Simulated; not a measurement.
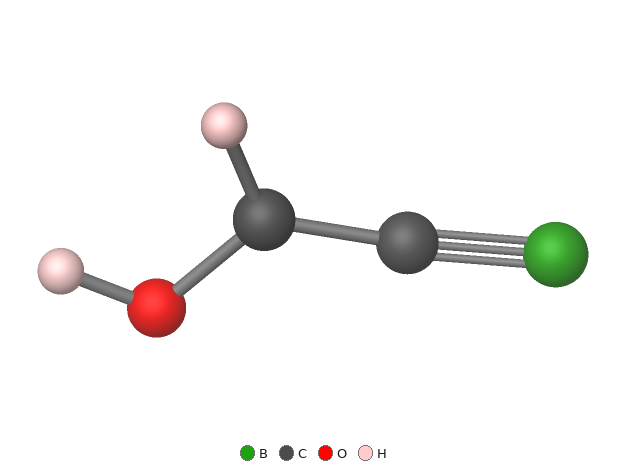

The picture shows a molecular structure as a ball-and-stick model. Multiple sticks mark multiple bonds (one Kekulé form).

Charge 0, doublet.

Question: Give the formula.

Answer: C₂H₂BO, 6 atoms: 2 carbon, 2 hydrogen, 1 boron and 1 oxygen.

Question: Give a SMILES string for it.

Answer: B#C[CH]O

The parts below concern this one geometry. Atoms keep their numbers from picture to picture. Computed geometry: PBE0-D4/def2-TZVP optimisation. No frequency run is at hand to confirm it as a minimum.

### Symmetry

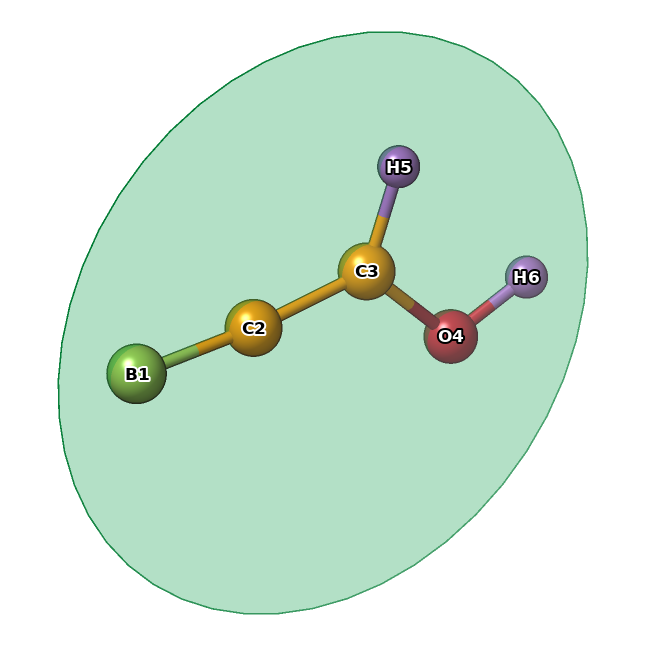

A disc through the centre of mass is drawn in. Distant atoms are faded towards the background colour. No frequency run is at hand to confirm it as a minimum.

Question: Is the plane of the disc a mirror plane of the structure?

Answer: Yes. The reflection leaves B1, C2, C3, O4, H5, H6 in place. The point group is Cs.

### Electronic properties

No frequency run is at hand to confirm it as a minimum. Properties computed with UKS PBE0-D4/def2-TZVPP.

Predict the main results.

- HOMO energy (Kohn–Sham orbital): −6.41 eV
- ⟨S²⟩ of the determinant: 0.783

### Dipole moment

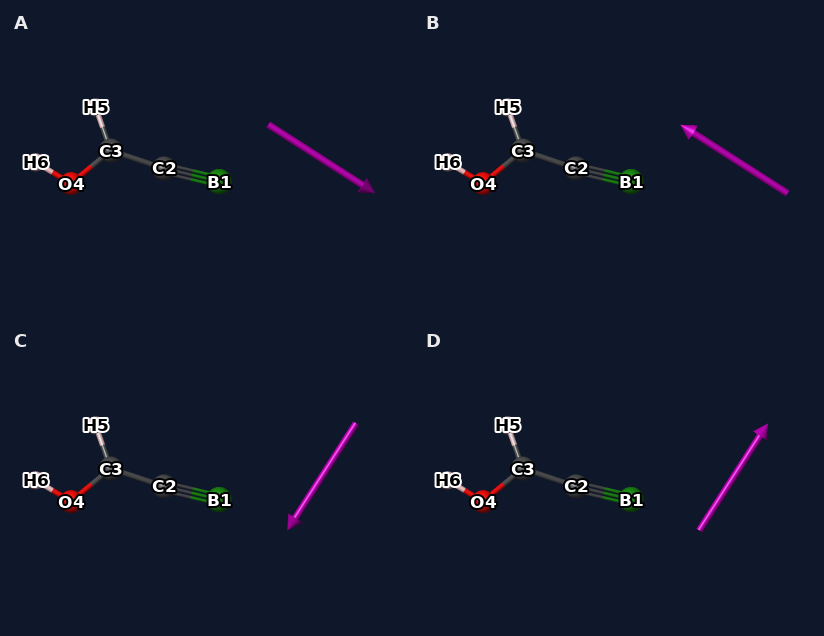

The same molecule four times, each with an arrow. No frequency run is at hand to confirm it as a minimum. Properties computed with UKS PBE0-D4/def2-TZVP.

Question: Which arrow points along the dipole moment, from the negative to the positive end?

Answer: B. The dipole moment is 3.17 D; it points from the side of B1 to the side of H6 (the outermost atoms at the two ends).

### Charges

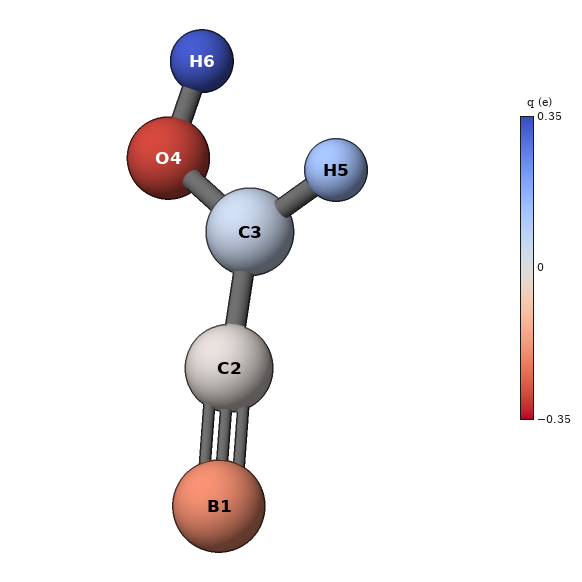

Atoms are coloured by their Mulliken charges. No frequency run is at hand to confirm it as a minimum. Level of theory: UKS PBE0-D4/def2-TZVP.

Question: Which atom carries the highest charge (most positive or least negative)?

Answer: H6 (0.33 e).

Question: And the lowest?

Answer: O4 (−0.29 e).

Give the Mulliken charges atom by atom.

```json
{"atom": "B1", "value (e)": "−0.19"}
{"atom": "C2", "value (e)": "−0.01"}
{"atom": "C3", "value (e)": "0.05"}
{"atom": "O4", "value (e)": "−0.29"}
{"atom": "H5", "value (e)": "0.13"}
{"atom": "H6", "value (e)": "0.33"}
```

Mulliken values depend strongly on the basis set and can even reverse the polarity of a bond.

Wall time of the runs with 6 atoms in the input: PBE0-D4/def2-TZVPP, 1.6 s; PBE0-D4/def2-TZVP relaxation, 13 s. They ran on 2 threads of AMD EPYC 9B45. Launch command: `dft run in.yaml --threads 2 --pin off --events-out ev --progress --plain --max-ram 4352MiB`. Each time covers all that its run computed. The hosts were shared, and the program was a development build.
